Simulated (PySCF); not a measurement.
**What a change does: excited-state calculation on C4H5F3**

System: C4H5F3, SMILES C=CCC(F)(F)F.
Method of the first run: TDDFT PBE0/def2-TZVP, vertical, gas phase, core orbitals frozen in the response (PySCF 2.14.0).

The geometry comes from this level: PBE0-D3(BJ)/def2-SVP. Text and figures count atoms from 1; the logs count them from 0 in places.

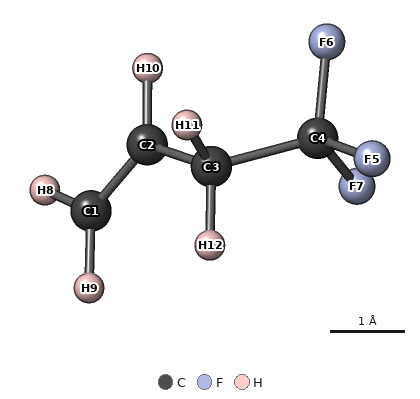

Figure 1. The structure as given in the input (ball-and-stick view, seen at a tilt; atoms are numbered from 1 in the order of the input).

Input, the first run:
```
{"job": {"kind": "uv", "xc": "PBE0", "basis": "def2-TZVP"}, "charge": 0, "multiplicity": 1}
C     -1.980388     0.384495     0.210397
C     -0.797096    -0.113723     0.564819
C      0.266141    -0.538878    -0.396413
C      1.588647     0.147508    -0.155740
F      2.508023    -0.266020    -1.032437
F      2.058852    -0.113470     1.071027
F      1.489201     1.473200    -0.271545
H     -2.722410     0.665664     0.961535
H     -2.251368     0.529046    -0.840429
H     -0.558902    -0.240584     1.627099
H      0.462311    -1.620592    -0.309030
H     -0.027375    -0.335486    -1.436854
```

The first line tells a small driver script what to run in PySCF; the rest is the geometry in Å.

Launched with:
```bash
OMP_NUM_THREADS=1 python <driver script> task.json out
```

Hardware: 1 CPU thread, shared host.

Output (the first run):
```
coarse grid: 10704 points
cycle   1  E = -454.5391257331  dE =  9.864e-01  |g| = 9.034e-01  |ddm| = 2.742e+00
cycle   2  E = -454.4068768284  dE =  1.322e-01  |g| = 1.329e+00  |ddm| = 9.840e-01
cycle   3  E = -454.6743692175  dE = -2.675e-01  |g| = 7.602e-02  |ddm| = 5.826e-01
cycle   4  E = -454.6751368675  dE = -7.677e-04  |g| = 5.048e-02  |ddm| = 9.095e-02
cycle   5  E = -454.6757123523  dE = -5.755e-04  |g| = 1.450e-02  |ddm| = 3.769e-02
cycle   6  E = -454.6757610793  dE = -4.873e-05  |g| = 2.751e-03  |ddm| = 9.532e-03
cycle   7  E = -454.6757628144  dE = -1.735e-06  |g| = 4.493e-04  |ddm| = 2.212e-03
final grid: 106504 points
cycle   8  E = -454.6773534423  dE = -8.739e-05  |g| = 6.431e-03  |ddm| = 5.542e-02
cycle   9  E = -454.6773510577  dE =  2.385e-06  |g| = 7.415e-03  |ddm| = 9.844e-03
cycle  10  E = -454.6773627329  dE = -1.168e-05  |g| = 9.517e-04  |ddm| = 5.017e-03
cycle  11  E = -454.6773628494  dE = -1.165e-07  |g| = 3.648e-04  |ddm| = 6.919e-04
cycle  12  E = -454.6773628749  dE = -2.556e-08  |g| = 1.173e-04  |ddm| = 2.496e-04
cycle  13  E = -454.6773628780  dE = -3.104e-09  |g| = 2.976e-05  |ddm| = 9.434e-05
cycle  14  E = -454.6773628782  dE = -1.920e-10  |g| = 7.383e-06  |ddm| = 2.268e-05
converged SCF energy = -454.6773628782

Static polarisability (au): isotropic 49.822, principal 39.687 45.840 63.939

Singlet excitations
state   eV       nm        f      main configurations
  1   7.5210    164.9   0.42987   H->L 0.96
  2   8.1322    152.5   0.00124   H-1->L 0.86
  3   8.1860    151.5   0.00607   H->L+1 0.87, H-1->L 0.08
  4   8.4973    145.9   0.00089   H->L+2 0.93
  5   8.9191    139.0   0.00772   H->L+3 0.79, H-2->L 0.12
  6   8.9585    138.4   0.00276   H-2->L 0.72, H->L+3 0.15
  7   9.5990    129.2   0.00235   H->L+4 0.97
  8   9.8078    126.4   0.00169   H->L+5 0.89
  9   9.9179    125.0   0.00775   H-3->L 0.68, H-2->L 0.10, H-5->L 0.09
 10  10.1514    122.1   0.00135   H-5->L 0.62, H-7->L 0.18, H-3->L 0.16

Triplet excitations (Tamm-Dancoff, eV): 4.3174 7.5924 7.9996 8.3181
```

The input of the second run differs as follows (lines with − go, lines with + come):
```diff
-"basis": "def2-TZVP"
+"basis": "def2-SVP"
```

Predict how the results change.

The total energy of the second run is 333.2 kcal/mol higher, which measures the change of settings and not a stability. The HOMO goes from −7.99 to −7.93 eV. The LUMO goes from −0.22 to −0.01 eV. The dipole moment goes from 2.15 to 2.07 D. The lowest excitation goes from 7.52 to 7.82 eV. The strongest computed line goes from 7.52 to 7.82 eV (the strongest in each run, whichever transition that is). The number of SCF iterations is the same. The basis functions go from 247 to 123.

Output (the second run):
```
coarse grid: 10704 points
cycle   1  E = -453.9421669163  dE =  9.343e-01  |g| = 8.897e-01  |ddm| = 3.508e+00
cycle   2  E = -453.8178676487  dE =  1.243e-01  |g| = 1.264e+00  |ddm| = 1.530e+00
cycle   3  E = -454.0837207750  dE = -2.659e-01  |g| = 7.313e-02  |ddm| = 9.205e-01
cycle   4  E = -454.0845173594  dE = -7.966e-04  |g| = 4.615e-02  |ddm| = 1.096e-01
cycle   5  E = -454.0850293701  dE = -5.120e-04  |g| = 1.330e-02  |ddm| = 4.820e-02
cycle   6  E = -454.0850730564  dE = -4.369e-05  |g| = 2.329e-03  |ddm| = 1.265e-02
cycle   7  E = -454.0850743749  dE = -1.318e-06  |g| = 3.152e-04  |ddm| = 2.518e-03
final grid: 106504 points
cycle   8  E = -454.1463826304  dE = -2.876e-05  |g| = 6.997e-03  |ddm| = 2.111e-02
cycle   9  E = -454.1463783572  dE =  4.273e-06  |g| = 8.713e-03  |ddm| = 1.377e-02
cycle  10  E = -454.1463938194  dE = -1.546e-05  |g| = 8.528e-04  |ddm| = 7.400e-03
cycle  11  E = -454.1463939726  dE = -1.532e-07  |g| = 2.282e-04  |ddm| = 8.903e-04
cycle  12  E = -454.1463939835  dE = -1.087e-08  |g| = 1.030e-04  |ddm| = 2.647e-04
cycle  13  E = -454.1463939860  dE = -2.521e-09  |g| = 1.688e-05  |ddm| = 9.907e-05
cycle  14  E = -454.1463939861  dE = -6.048e-11  |g| = 3.885e-06  |ddm| = 1.928e-05
converged SCF energy = -454.1463939861

Static polarisability (au): isotropic 42.591, principal 30.941 40.088 56.742

Singlet excitations
state   eV       nm        f      main configurations
  1   7.8232    158.5   0.45318   H->L 0.95
  2   8.2655    150.0   0.00313   H-1->L 0.95
  3   8.7121    142.3   0.00166   H->L+1 0.96
  4   8.8150    140.7   0.00021   H->L+2 0.94
  5   9.0729    136.7   0.00160   H-2->L 0.82, H-3->L 0.08
  6   9.4970    130.6   0.01148   H->L+3 0.92
  7  10.0235    123.7   0.00863   H-3->L 0.63, H-2->L 0.13, H-5->L 0.13
  8  10.1137    122.6   0.00219   H->L+4 0.88
  9  10.2664    120.8   0.00274   H-5->L 0.53, H-3->L 0.18, H-7->L 0.17
 10  10.4405    118.8   0.00099   H-4->L 0.99

Triplet excitations (Tamm-Dancoff, eV): 4.3326 7.7030 8.4808 8.5909
```

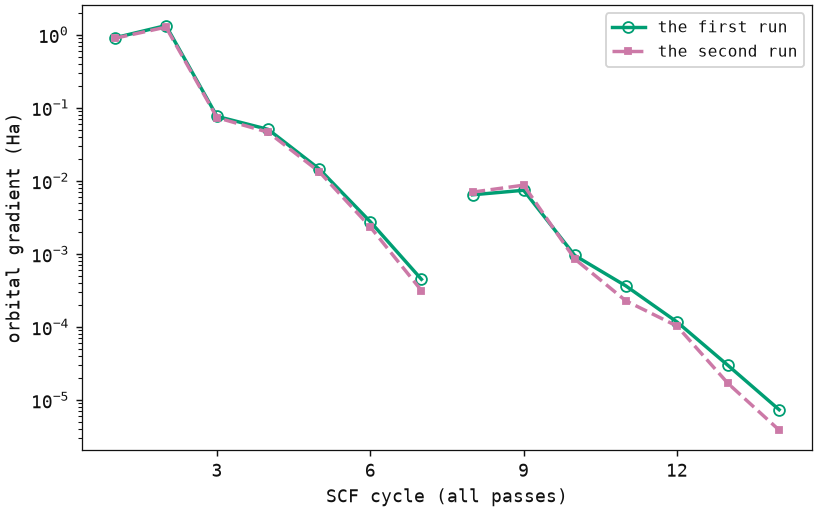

Figure 2. Convergence of the two runs: orbital gradient against the SCF cycle. A break in a curve parts two SCF passes (coarse and final grid). The first run takes 14 cycles in all, and the second run takes 14.

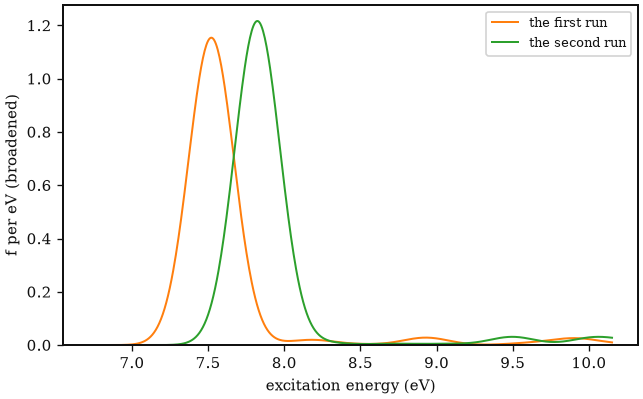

Figure 3. Absorption of the two runs from their computed states, each broadened by a Gaussian of 0.35 eV full width; the range ends where the shorter list of states ends.

The two runs side by side:

```csv
quantity,the first run,the second run
outcome,converged,converged
total energy (hartree),−454.677363,−454.146394
HOMO (eV),−7.99,−7.93
LUMO (eV),−0.22,−0.01
dipole moment (D),2.15,2.07
lowest excitation (eV),7.52,7.82
SCF iterations,14,14
strongest computed line (eV),7.52,7.82
basis functions,247,123
wall time (shared host),73 s,29 s
```

Hardware used for the timed runs behind this: one thread of Arm Neoverse N1. The machines were shared with other jobs.
